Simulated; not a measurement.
# CH$_{3}$F$_{3}$GeO (SMILES FC(F)(F)[O][GeH3]): what the fields show

```tsv
atom	x (Å)	y (Å)	z (Å)
C	0.9422	-0.3588	-0.9169
F	2.2293	-0.5864	-1.1335
F	0.5442	0.5949	-1.7755
F	0.2668	-1.4708	-1.2528
Ge	-0.8906	0.3776	1.0445
O	0.7467	-0.0135	0.3441
H	-1.4514	1.5767	0.2723
H	-1.7651	-0.8734	0.9081
H	-0.5336	0.7075	2.4927
```

Geometry: PBE0-D4/def2-SVP.

All numbers below come from an electronic-structure code, isolated molecule in a Gaussian basis; Kohn-Sham density functional theory, functional PBE0.

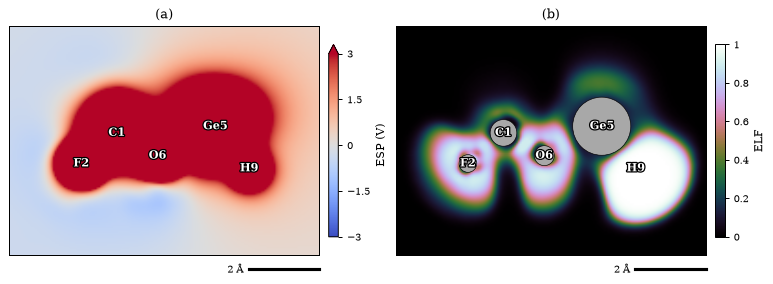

Figure 1. (a) electrostatic potential; (b) electron localisation function on the plane of atoms O6, Ge5 and H9. Grey discs cover the atomic cores in the ELF map.

**Read the bonding off the picture.**

The section cuts through C, F, Ge, O and H sites.
C–O (1.32 Å): the ELF peaks at about 0.90 between the atoms (a polar covalent bond).
C–F (1.32 Å): the ELF peaks at about 0.85 between the atoms, as expected for a polar covalent bond.
Ge–O (1.82 Å): the ELF peaks at about 0.85 in the valence shell of O, 0.6 Å from its nucleus, and is about 0.30 at the midpoint.
Ge–H (1.53 Å): the ELF climbs to about 1 towards the hydrogen.
The ELF also peaks beside F2 and O6, away from the bonds: lone-pair regions.
In this plane, outside the dense part of the molecule, the potential is most negative (−1.0 V) near O6.

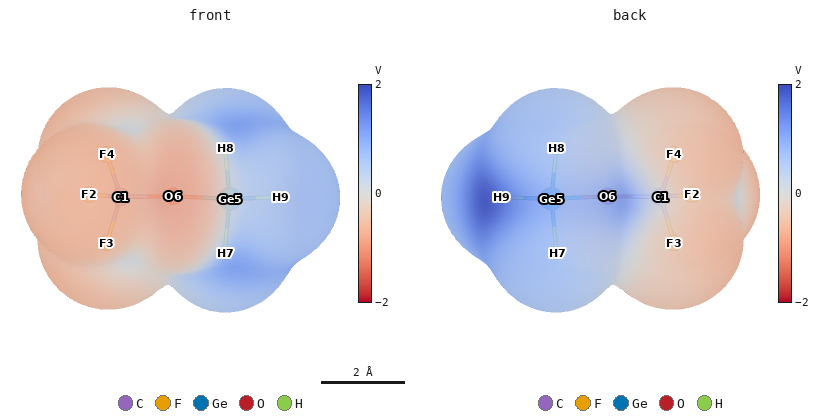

Figure 2. The electrostatic potential painted on the density surface at 0.001 e/bohr³, seen from the front and from behind; the colour scale runs from red (negative) to blue (positive).

**Describe the electrostatic potential map.**

The most negative region (about −0.8 V) lies over O6, the most positive (about +1.8 V) over Ge5.

**What dipole moment does the calculation give?**

Its dipole moment is 3.30 D.

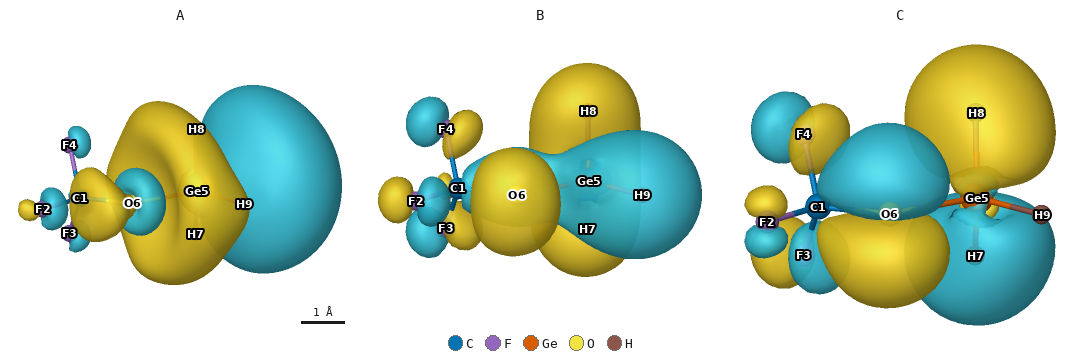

Figure 3. Three frontier orbitals at ±0.06 Å⁻³ᐟ² (yellow and cyan are the two phases), in no order.

**Which picture is the HOMO−1, the HOMO and the LUMO?**

B is the HOMO−1 (−10.17 eV). It lies mainly on Ge5 (about 30 %), O6 (about 30 %), H9 (about 20 %), H8 (about 10 %) and H7 (about 10 %). C is the HOMO (−9.65 eV). It lies mainly on O6 (about 45 %), Ge5 (about 20 %), H8 (about 15 %) and H7 (about 15 %). A is the LUMO (−0.56 eV). Its weight (Hirshfeld) is mainly on Ge5 (about 65 %), O6 (about 10 %), H8 (about 5 %), H7 (about 5 %) and H9 (about 5 %).

**What is the HOMO–LUMO gap?**

9.09 eV between the orbital energies.

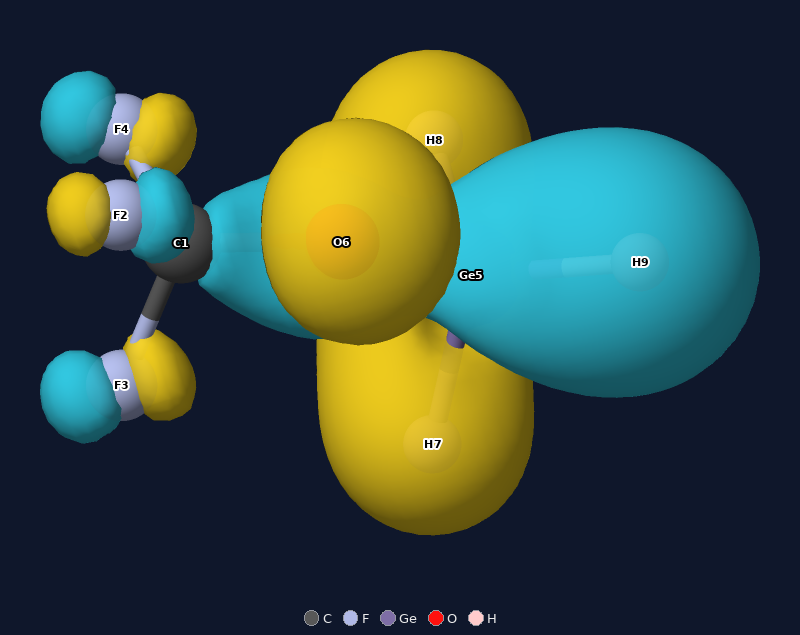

Figure 4. The HOMO−1 at ±0.1 Å⁻³ᐟ² (yellow and cyan are the two phases), seen at a tilt.

**Where does this orbital lie, and at what energy?**

Its weight (Hirshfeld) is mainly on Ge5 (about 30 %), O6 (about 30 %), H9 (about 20 %), H8 (about 10 %) and H7 (about 10 %). Its energy is −10.17 eV.

Run time: the run behind this (9 atoms in its input) took 6 s (wall time) on 2 threads of Arm Neoverse V2. The command was `dft run input.yaml --threads 2 --pin off --max-ram 5220MiB --events-out events.jsonl --progress --plain --runs-dir runs`. The host was shared, so the time is rough. The program was a development build.
